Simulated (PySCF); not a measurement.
# Geometry relaxation, with input and output: C₄H₁₁AlO

- system: C₄H₁₁AlO, SMILES C=[CH][AlH2-][O+](C)C
- method: PBE0-D3(BJ)/def2-SVP geometry optimisation, gas phase (PySCF 2.14.0)

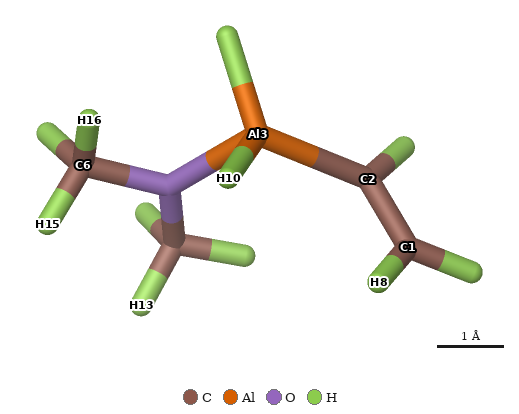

Figure 1. The structure as given in the input (stick view, seen at a tilt; atoms are numbered from 1 in the order of the input). Sticks mark near contacts. Bond lengths as drawn: Al–C 2.00 Å, Al–H 1.57 Å, Al–O 1.91 Å, C–C 1.33 Å, C–H 1.08 to 1.10 Å and C–O 1.41 Å.

## Input
```
{"job": {"xc": "PBE0", "basis": "def2-SVP", "d3": "d3bj", "grid": 1, "kind": "geom"}, "charge": 0, "multiplicity": 1}
C      2.873159    -0.477616     0.078099
C      2.020542     0.228186    -0.668013
Al     0.545498     1.217765     0.256110
O     -0.941537     0.042397     0.002317
C     -1.038805    -1.220557    -0.614699
C     -2.147518     0.503721     0.568006
H      3.763926    -0.964544    -0.304251
H      2.702780    -0.601610     1.140400
H      2.288088     0.309247    -1.727252
H      0.526059     1.205141     1.830296
H     -0.119272     2.485829    -0.398872
H     -1.733888    -1.187471    -1.458776
H     -1.371948    -1.977307     0.101409
H     -0.038719    -1.465871    -0.968958
H     -2.485757    -0.166332     1.363233
H     -1.924661     1.485870     0.986450
H     -2.924945     0.595183    -0.195409
```

The first line tells a small driver script what to run in PySCF; the rest is the geometry in Å.

Hardware: 1 CPU thread, shared host.

## The program's output
```
step   0  E = -476.01780241  max force = 0.016023
step   1  E = -476.02256564  max force = 0.002926
step   2  E = -476.02276992  max force = 0.002459
step   3  E = -476.02288044  max force = 0.001271
step   4  E = -476.02292050  max force = 0.000914
step   5  E = -476.02295072  max force = 0.000595
step   6  E = -476.02304344  max force = 0.001559
step   7  E = -476.02314964  max force = 0.003216
step   8  E = -476.02330882  max force = 0.004517
step   9  E = -476.02355678  max force = 0.003388
step  10  E = -476.02382825  max force = 0.001858
step  11  E = -476.02386675  max force = 0.001128
step  12  E = -476.02394858  max force = 0.000945
step  13  E = -476.02399231  max force = 0.001589
step  14  E = -476.02406844  max force = 0.001568
step  15  E = -476.02413006  max force = 0.001237
step  16  E = -476.02416290  max force = 0.000901
step  17  E = -476.02419080  max force = 0.001008
step  18  E = -476.02421439  max force = 0.000958
step  19  E = -476.02425157  max force = 0.000721
step  20  E = -476.02427899  max force = 0.000518
step  21  E = -476.02429794  max force = 0.000492
step  22  E = -476.02430052  max force = 0.000350
optimisation converged
```

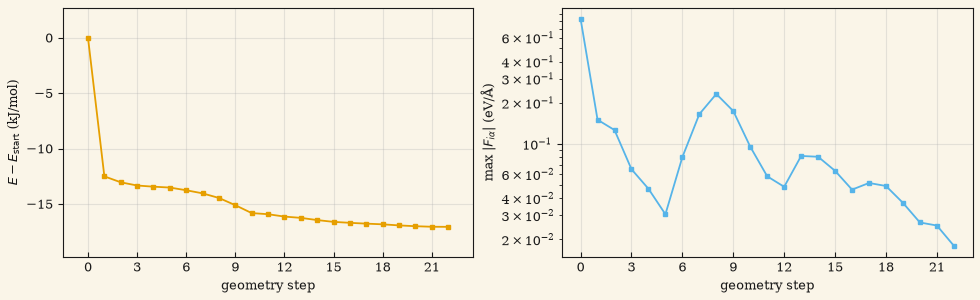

Figure 2. Progress of the relaxation, step by step (steps are counted from 0).

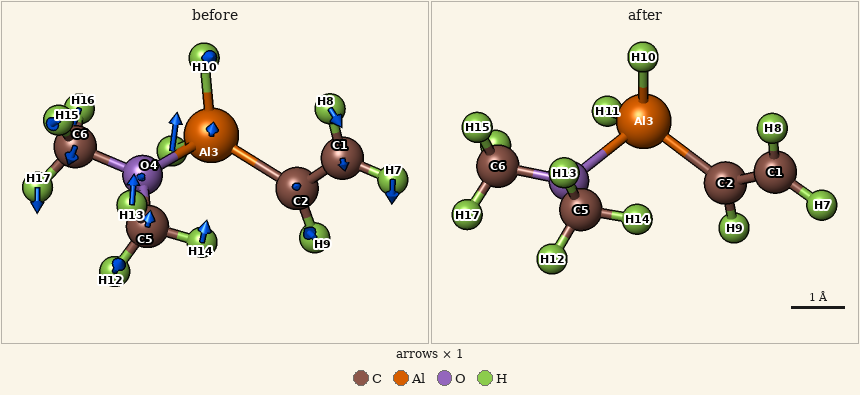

Figure 3. Before (left) and after (right) the relaxation, at one scale (ball-and-stick view, seen at a tilt). The blue arrows give the displacements, at true length. Over 22 geometry steps the energy falls by 17.1 kJ/mol. Largest force component: 0.82 eV/Å at the start, 0.018 eV/Å at the end. H16 moves most after the best rigid fit: 0.88 Å. By element the largest moves are H 0.88 Å, C 0.48 Å, Al 0.34 Å, O 0.18 Å. Among the contacts that change: Al3–O4 1.912 → 2.010 Å, Al3–H10 1.574 → 1.609 Å, C2–Al3 2.002 → 1.971 Å, Al3–H11 1.574 → 1.604 Å. Among the angles that change: Al3–O4–C5 131.5° → 118.5°, Al3–O4–C6 114.3° → 119.5°, C1–C2–Al3 118.3° → 122.2°. (Atoms are counted from 1 in the order of the input.)

## Summary

| quantity | value |
| --- | --- |
| outcome | converged |
| total energy | −476.024301 hartree |
| dipole moment | 4.98 D |
| point group | C1 |
| wall time | 3.6 min |
| peak memory | 0.56 GiB |
